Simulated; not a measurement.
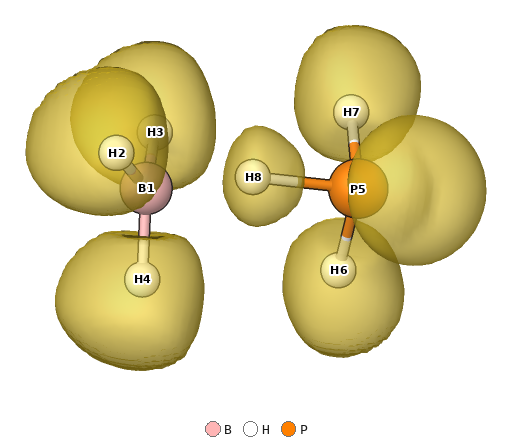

*BH3···PH3. Isosurface of the electron localisation function at 0.9 (yellow), seen across its widest extent. Core shells and regions of very low density are left out.*

Computed with an electronic-structure code, RKS r2SCAN-D4/def2-SVP.

```csv
atom,x (Å),y (Å),z (Å)
B,0.0008,0.0478,0.1597
H,-0.0129,0.6639,1.2034
H,1.0499,-0.0867,-0.4190
H,-1.0399,-0.1235,-0.4257
P,0.1086,-2.6021,1.0915
H,-0.5529,-2.6619,-0.1676
H,1.4059,-2.5007,0.5123
H,-0.0625,-1.1591,1.2876
```

**Where are the electrons localised?**

The surface consists of six regions around hydrogen nuclei and one lobe on P, pointing away from the bonds (lone pairs).

Values along some short contacts:
B1···H8 (1.65 Å): the ELF climbs to about 1 towards the hydrogen, whose own shell it is. B–H (1.21 Å): the ELF climbs to about 1 towards the hydrogen; a covalent bond by its length.

Run time: the r2SCAN-D4/def2-SVP relaxation behind this (8 atoms in its input) took 7.6 s on 2 threads of Intel Xeon Platinum 8259CL (Skylake/Cascade Lake), with a peak memory of 0.14 GiB. The host was shared, and the program was a development build.
